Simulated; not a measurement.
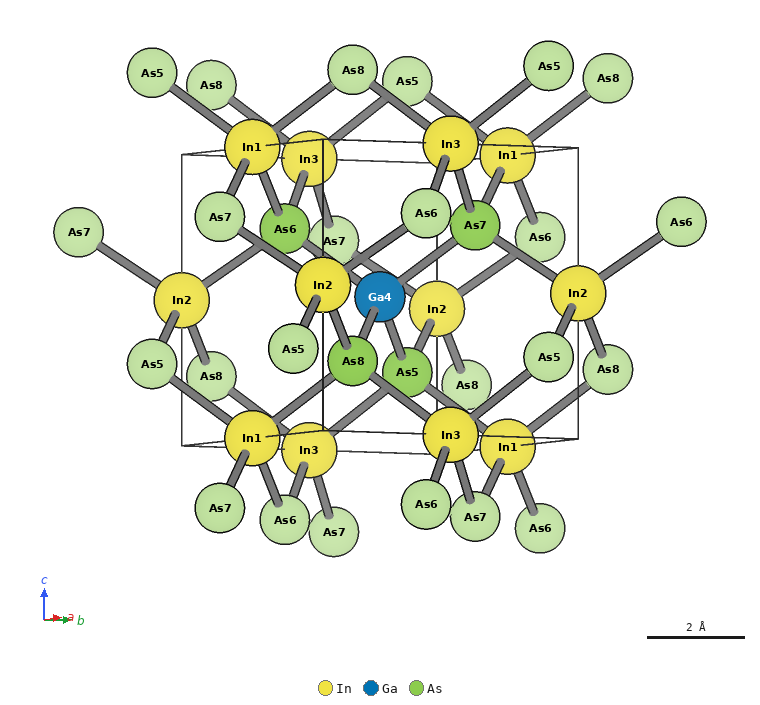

*The input geometry (ball-and-stick view of the cell of the calculation, seen at an oblique angle; neighbours outside the cell are drawn fainter; atoms are numbered from 1 in the order of the input).*

Near neighbours in the crystal (not all of them lie inside the picture): In has 4 As at 2.67 Å; Ga has 4 As at 2.53 Å; As has 1 Ga at 2.53 Å and 3 In at 2.67 Å.

In3GaAs4: single-point calculation

In3GaAs4 (8 atoms in the cell), set up with DFT, PBE, plane waves, PAW.

The structure was made by a generator, so it may or may not be a known phase.

The input:
```yaml
crystal:
  lattice:
    - [6.0773631163, 0.0, 0.0]
    - [0.0, 6.0773631163, 0.0]
    - [0.0, 0.0, 6.0773631163]
  atoms:
    - { symbol: In, position: [0.5, 0.0, 0.0] }
    - { symbol: In, position: [0.0, 0.0, 0.5] }
    - { symbol: In, position: [0.0, 0.5, 0.0] }
    - { symbol: Ga, position: [0.5, 0.5, 0.5] }
    - { symbol: As, position: [0.2600609822, 0.7399390178, 0.2600609822] }
    - { symbol: As, position: [0.2600609822, 0.2600609822, 0.7399390178] }
    - { symbol: As, position: [0.7399390178, 0.7399390178, 0.7399390178] }
    - { symbol: As, position: [0.7399390178, 0.2600609822, 0.2600609822] }
basis:
  ecutwfc: 420
kpoints:
  mp_grid: { grid: [6, 6, 6], kspacing: 0.3 }
hamiltonian:
  xc: pbe
scf:
  occupations: { method: gaussian, width: 0.1 }
  max_iter: 80
output:
  forces: true
  eigenvalues: true
  stress: true
```

Hardware: 1 thread of Arm Neoverse V1, 24 GiB of memory available, shared host.

Command:
```bash
dft run input.yaml --threads 1 --pin off --max-ram 2560MiB --backend cpu --events-out ev --progress --plain --runs-dir out
```

The program's output:
```
Error: invalid value for `kpoints.mp_grid.kspacing`: mutually exclusive with `grid` — set one or the other
```

What the run reported:

```json
{"quantity": "outcome", "value": "refused by the program"}
{"quantity": "space group (tolerance 0.01 Å)", "value": "P-43m (215)"}
```

Diagnosis:

This input holds a deliberate fault: a mesh with a zero or a mesh and a spacing (`kpoints.mp_grid.kspacing`). The program refused the input: “invalid value for `kpoints.mp_grid.kspacing`: mutually exclusive with `grid` — set one or the other”

Timing: the run behind this (8 atoms in its input) lasted 0.09 s of wall time on one thread of Arm Neoverse V1. The machine was shared, so the time is rough. The program was a development build.
